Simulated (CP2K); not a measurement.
# Near-edge X-ray absorption of anisole by TDDFT, part 2 of 2

Where do the core excitations of anisole lie (C K edge), and which settings decide that?

CP2K 2026.2; core excitations of anisole by linear-response TDDFT with core-valence separation.

So far. Step 2 (Relaxing the start structure): The optimisation converged. Bond lengths (Å): C1–O2 1.432, O2–C3 1.377, C3–C4 1.405, C3–C8 1.403, C4–C5 1.393, C5–C6 1.401, C6–C7 1.395, C7–C8 1.401, C–H 1.088 to 1.101.

### 4. GW2X correction, C K edge

Level of this step: core excitations by linear-response TDDFT with core-valence separation, all-electron GAPW, PBEh(45%), GW2X correction of the core level (CP2K).

Changed: GW2X switched on. The orbitals of the earlier run with this functional and basis are copied in, so most of the SCF is skipped.

File run.inp:

```
&GLOBAL
  PROJECT mol
  RUN_TYPE ENERGY
  PRINT_LEVEL LOW
  PREFERRED_DIAG_LIBRARY SCALAPACK
&END GLOBAL
&FORCE_EVAL
  &DFT
    BASIS_SET_FILE_NAME EMSL_BASIS_SETS
    POTENTIAL_FILE_NAME POTENTIAL
    AUTO_BASIS RI_XAS MEDIUM
    CHARGE 0
    &MGRID
      CUTOFF 300
      REL_CUTOFF 50
      NGRIDS 5
    &END MGRID
    &QS
      METHOD GAPW
    &END QS
    &POISSON
      PERIODIC NONE
      PSOLVER WAVELET
    &END POISSON
    &SCF
      SCF_GUESS RESTART
      EPS_SCF 1.0E-07
      MAX_SCF 60
    &END SCF
    &XC
      &XC_FUNCTIONAL
        &HYB_GGA_XC_PBEH
          _BETA 0.45
        &END HYB_GGA_XC_PBEH
      &END XC_FUNCTIONAL
      &HF
        FRACTION 0.45
        &MEMORY
          MAX_MEMORY 6000
        &END MEMORY
      &END HF
    &END XC
    &XAS_TDP
      &DONOR_STATES
        DEFINE_EXCITED BY_INDEX
        ATOM_LIST 1 3 4 5 6
        STATE_TYPES 1s 1s 1s 1s 1s
        N_SEARCH 8
        LOCALIZE
      &END DONOR_STATES
      TAMM_DANCOFF T
      N_EXCITED 30
      GRID C 150 200
      &KERNEL
        RI_REGION 3
        &XC_FUNCTIONAL
          &HYB_GGA_XC_PBEH
            _BETA 0.45
          &END HYB_GGA_XC_PBEH
        &END XC_FUNCTIONAL
        &EXACT_EXCHANGE
          FRACTION 0.45
        &END EXACT_EXCHANGE
      &END KERNEL
      &GW2X
      &END GW2X
    &END XAS_TDP
    &LOCALIZE
    &END LOCALIZE
  &END DFT
  &SUBSYS
    &CELL
      ABC 15 15 15
      PERIODIC NONE
    &END CELL
    &TOPOLOGY
      &CENTER_COORDINATES
      &END CENTER_COORDINATES
    &END TOPOLOGY
    &COORD
      C    -2.685412    0.146582   -0.211645
      O    -1.606570   -0.587119   -0.802543
      C    -0.338950   -0.303151   -0.345897
      C     0.701879   -1.041159   -0.933627
      C     2.018948   -0.818548   -0.538307
      C     2.319513    0.136635    0.441531
      C     1.281089    0.864716    1.022396
      C    -0.049101    0.653691    0.637884
      H    -3.597293   -0.222347   -0.693411
      H    -2.743902   -0.033789    0.873108
      H    -2.583232    1.227672   -0.396301
      H     0.456109   -1.781904   -1.693694
      H     2.819465   -1.396960   -0.999958
      H     3.350862    0.310178    0.746137
      H     1.496635    1.611218    1.787291
      H    -0.840038    1.234284    1.107036
    &END COORD
    &KIND C
      BASIS_SET aug-cc-pVDZ
      POTENTIAL ALL
    &END KIND
    &KIND O
      BASIS_SET aug-cc-pVDZ
      POTENTIAL ALL
    &END KIND
    &KIND H
      BASIS_SET aug-cc-pVDZ
      POTENTIAL ALL
    &END KIND
  &END SUBSYS
&END FORCE_EVAL
```

Run with:

```console
> OMP_NUM_THREADS=2 cp2k.psmp -i run.inp -o run.out
```

Numbers of over 12 decimals in the logs are rounded to 6 here.

Log:

```text
 [... SCF ...]
 Total energy:                                              -346.435510
 [...]
  # Start of calculations for donor state of type 1s for atom   4 of kind C
    The following localized MO(s) have been associated with the donor state(s)
    based on the overlap with the components of a minimal STO basis:
                                             Spin   MO index     overlap(sum)
                                                1          7          0.97528
    The next best overlap for spin 1 is 0.00000 for MO with index    1
    Mulliken population analysis retricted to the associated MO(s) yields:
                                                  Spin  MO index     charge
                                                     1         7      0.973
    - GW2X correction for donor MO with spin  1 and MO index    7:
                             iteration                convergence (eV)
                                     1                       11.120059
                                     2                        2.221677
                                     3                        0.033300
                                     4                        0.000007
      Final GW2X shift for this donor MO (eV):   5.729555
    Calculations done:
    First singlet XAS excitation energy (eV):                287.158629
    Ionization potentials for XPS (GW2X):                    291.638478
  # Start of calculations for donor state of type 1s for atom   5 of kind C
    The following localized MO(s) have been associated with the donor state(s)
    based on the overlap with the components of a minimal STO basis:
                                             Spin   MO index     overlap(sum)
                                                1          5          0.97783
    The next best overlap for spin 1 is 0.00000 for MO with index    1
    Mulliken population analysis retricted to the associated MO(s) yields:
                                                  Spin  MO index     charge
                                                     1         5      0.976
    - GW2X correction for donor MO with spin  1 and MO index    5:
                             iteration                convergence (eV)
[...]
Final GW2X shift for this donor MO (eV):   5.777889
    Calculations done:
    First singlet XAS excitation energy (eV):                287.217822
    Ionization potentials for XPS (GW2X):                    291.874291
  # Computing the RI 3-center Exchange integrals for batch    2(/   3) of 1 atoms of kind: C
  # Start of calculations for donor state of type 1s for atom   6 of kind C
    The following localized MO(s) have been associated with the donor state(s)
    based on the overlap with the components of a minimal STO basis:
                                             Spin   MO index     overlap(sum)
[...]
The next best overlap for spin 1 is 0.00000 for MO with index    1
    Mulliken population analysis retricted to the associated MO(s) yields:
                                                  Spin  MO index     charge
[...]
- GW2X correction for donor MO with spin  1 and MO index    8:
                             iteration                convergence (eV)
[...]
Final GW2X shift for this donor MO (eV):   5.741328
    Calculations done:
    First singlet XAS excitation energy (eV):                287.381854
    Ionization potentials for XPS (GW2X):                    291.600007
  # Computing the RI 3-center Exchange integrals for batch    3(/   3) of 2 atoms of kind: C
  # Start of calculations for donor state of type 1s for atom   1 of kind C
    The following localized MO(s) have been associated with the donor state(s)
    based on the overlap with the components of a minimal STO basis:
                                             Spin   MO index     overlap(sum)
[...]
The next best overlap for spin 1 is 0.00000 for MO with index    1
    Mulliken population analysis retricted to the associated MO(s) yields:
                                                  Spin  MO index     charge
[...]
- GW2X correction for donor MO with spin  1 and MO index    3:
                             iteration                convergence (eV)
[...]
Final GW2X shift for this donor MO (eV):   6.568269
    Calculations done:
    First singlet XAS excitation energy (eV):                291.681021
    Ionization potentials for XPS (GW2X):                    293.935644
  # Start of calculations for donor state of type 1s for atom   3 of kind C
    The following localized MO(s) have been associated with the donor state(s)
    based on the overlap with the components of a minimal STO basis:
                                             Spin   MO index     overlap(sum)
                                                1          2          0.98157
    The next best overlap for spin 1 is 0.00000 for MO with index    1
    Mulliken population analysis retricted to the associated MO(s) yields:
                                                  Spin  MO index     charge
                                                     1         2      0.980
    - GW2X correction for donor MO with spin  1 and MO index    2:
                             iteration                convergence (eV)
[...]
3                        0.032069
                                     4                        0.000006
      Final GW2X shift for this donor MO (eV):   5.550389
    Calculations done:
    First singlet XAS excitation energy (eV):                288.737727
    Ionization potentials for XPS (GW2X):                    293.265065
  !===========================================================================!
  !     End of TDDFPT driven X-rays absorption spectroscopy calculations      !
  !===========================================================================!
 ENERGY| Total FORCE_EVAL ( QS ) energy [hartree]           -344.602902
```

Elapsed: 62 s, on 2 threads of Arm Neoverse V2, shared host; peak memory 4 GiB; 1.9 min of CPU time.

The closing ENERGY line (-344.603 Ha) differs from the SCF total energy (-346.436 Ha); it is printed after the GW2X step and isn't used here.

Against PBEh(45%) in aug-cc-pVDZ, the leading lines move by +6.57 eV (C1, to 291.68), +5.55 eV (C3, to 288.74), +5.73 eV (C4, to 287.16), +5.78 eV (C5, to 287.22) and +5.74 eV (C6, to 287.38).

| atom | GW2X shift (eV) | core ionisation energy (eV) | leading line (eV) | term value (eV) |
| --- | --- | --- | --- | --- |
| C1 | 6.57 | 293.94 | 291.68 | 2.26 |
| C3 | 5.55 | 293.27 | 288.74 | 4.53 |
| C4 | 5.73 | 291.64 | 287.16 | 4.48 |
| C5 | 5.78 | 291.87 | 287.22 | 4.65 |
| C6 | 5.74 | 291.60 | 287.38 | 4.22 |

### 5. Another basis, C K edge

Changed: basis from aug-cc-pVDZ to 6-31G*.

File run.inp:

```
&GLOBAL
  PROJECT mol
  RUN_TYPE ENERGY
  PRINT_LEVEL LOW
  PREFERRED_DIAG_LIBRARY SCALAPACK
&END GLOBAL
&FORCE_EVAL
  &DFT
    BASIS_SET_FILE_NAME EMSL_BASIS_SETS
    POTENTIAL_FILE_NAME POTENTIAL
    AUTO_BASIS RI_XAS MEDIUM
    CHARGE 0
    &MGRID
      CUTOFF 300
      REL_CUTOFF 50
      NGRIDS 5
    &END MGRID
    &QS
      METHOD GAPW
    &END QS
    &POISSON
      PERIODIC NONE
      PSOLVER WAVELET
    &END POISSON
    &SCF
      SCF_GUESS ATOMIC
      EPS_SCF 1.0E-07
      MAX_SCF 60
    &END SCF
    &XC
      &XC_FUNCTIONAL
        &HYB_GGA_XC_PBEH
          _BETA 0.45
        &END HYB_GGA_XC_PBEH
      &END XC_FUNCTIONAL
      &HF
        FRACTION 0.45
        &MEMORY
          MAX_MEMORY 6000
        &END MEMORY
      &END HF
    &END XC
    &XAS_TDP
      &DONOR_STATES
        DEFINE_EXCITED BY_INDEX
        ATOM_LIST 1 3 4 5 6
        STATE_TYPES 1s 1s 1s 1s 1s
        N_SEARCH 8
        LOCALIZE
      &END DONOR_STATES
      TAMM_DANCOFF T
      N_EXCITED 30
      GRID C 150 200
      &KERNEL
        RI_REGION 3
        &XC_FUNCTIONAL
          &HYB_GGA_XC_PBEH
            _BETA 0.45
          &END HYB_GGA_XC_PBEH
        &END XC_FUNCTIONAL
        &EXACT_EXCHANGE
          FRACTION 0.45
        &END EXACT_EXCHANGE
      &END KERNEL
    &END XAS_TDP
    &LOCALIZE
    &END LOCALIZE
  &END DFT
  &SUBSYS
    &CELL
      ABC 15 15 15
      PERIODIC NONE
    &END CELL
    &TOPOLOGY
      &CENTER_COORDINATES
      &END CENTER_COORDINATES
    &END TOPOLOGY
    &COORD
      C    -2.685412    0.146582   -0.211645
      O    -1.606570   -0.587119   -0.802543
      C    -0.338950   -0.303151   -0.345897
      C     0.701879   -1.041159   -0.933627
      C     2.018948   -0.818548   -0.538307
      C     2.319513    0.136635    0.441531
      C     1.281089    0.864716    1.022396
      C    -0.049101    0.653691    0.637884
      H    -3.597293   -0.222347   -0.693411
      H    -2.743902   -0.033789    0.873108
      H    -2.583232    1.227672   -0.396301
      H     0.456109   -1.781904   -1.693694
      H     2.819465   -1.396960   -0.999958
      H     3.350862    0.310178    0.746137
      H     1.496635    1.611218    1.787291
      H    -0.840038    1.234284    1.107036
    &END COORD
    &KIND C
      BASIS_SET 6-31G*
      POTENTIAL ALL
    &END KIND
    &KIND O
      BASIS_SET 6-31G*
      POTENTIAL ALL
    &END KIND
    &KIND H
      BASIS_SET 6-31G*
      POTENTIAL ALL
    &END KIND
  &END SUBSYS
&END FORCE_EVAL
```

Log:

```text
 [... SCF ...]
 Total energy:                                              -346.387311
 [...]
  # Start of calculations for donor state of type 1s for atom   4 of kind C
    The following localized MO(s) have been associated with the donor state(s)
    based on the overlap with the components of a minimal STO basis:
                                             Spin   MO index     overlap(sum)
                                                1          7          0.99717
[...]
Mulliken population analysis retricted to the associated MO(s) yields:
                                                  Spin  MO index     charge
                                                     1         2      0.998
    Calculations done:
    First singlet XAS excitation energy (eV):                283.270269
  !===========================================================================!
  !     End of TDDFPT driven X-rays absorption spectroscopy calculations      !
  !===========================================================================!
 ENERGY| Total FORCE_EVAL ( QS ) energy [hartree]           -346.387311
```

Elapsed: 56 s, on 2 threads; peak memory 1.8 GiB.

Against PBEh(45%) in aug-cc-pVDZ, the leading lines move by +0.33 eV (C1, to 285.44), +0.08 eV (C3, to 283.27), +0.08 eV (C4, to 281.51), +0.05 eV (C5, to 281.49) and +0.06 eV (C6, to 281.70); the strength of C1's goes from 0.0326 to 0.0527. The next line of C1 over the strength cut lies 0.68 eV higher, against 0.21.

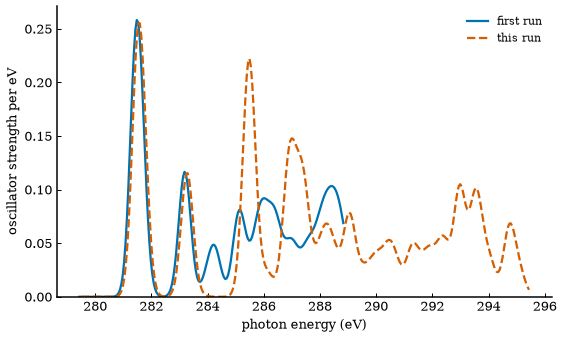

This run beside the first.

### 6. The C K edge level by level

| level | exact exchange (%) | C1 (eV) | C3 (eV) | C4 (eV) | C5 (eV) | C6 (eV) |
| --- | --- | --- | --- | --- | --- | --- |
| PBEh(45%) | 45 | 285.11 | 283.19 | 281.43 | 281.44 | 281.64 |
| PBEh(45%) + GW2X | 45 | 291.68 | 288.74 | 287.16 | 287.22 | 287.38 |

Leading lines.

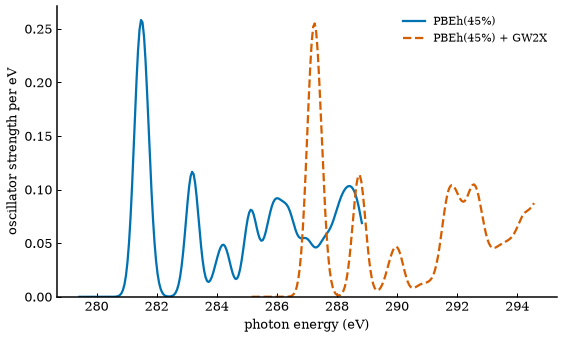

The spectrum at each level.

### 7. What came out

| Property | Result |
| --- | --- |
| C 1s ionisation energy, PBEh(45%) + GW2X | C1 293.94, C3 293.27, C4 291.64, C5 291.87 and C6 291.60 eV |
| C K edge, leading lines, PBEh(45%) + GW2X | C1 291.68 eV, C3 288.74 eV, C4 287.16 eV, C5 287.22 eV and C6 287.38 eV |

At PBEh(45%) + GW2X the leading lines run from C4 (bonded to 2 C and H) to C1 (bonded to O and 3 H) over 4.52 eV. Lines are vertical, at one geometry, with no vibrational structure. GW2X ionisation energies and lines can be off by 1 to 2 eV either way, and a good line position may hide errors that cancel. Atoms with the same bonds but other surroundings in this conformer are left out. These values hold no scalar relativity, about 0.1 eV for C 1s. Rydberg lines, and the discretised continuum above threshold, depend on the basis and the box.

[Banner, clock and machine lines of the logs are left out without a mark of their own.]

[Logs are printed without paths, hosts, clocks, repeated set-up lines and the standing remarks that a program may print on its own settings, such as how far it seeks lower states.]

[Hosts, paths, dates, database ids (printed as entryN), source tags and the programs' standing remarks are cut or masked in the printed files.]
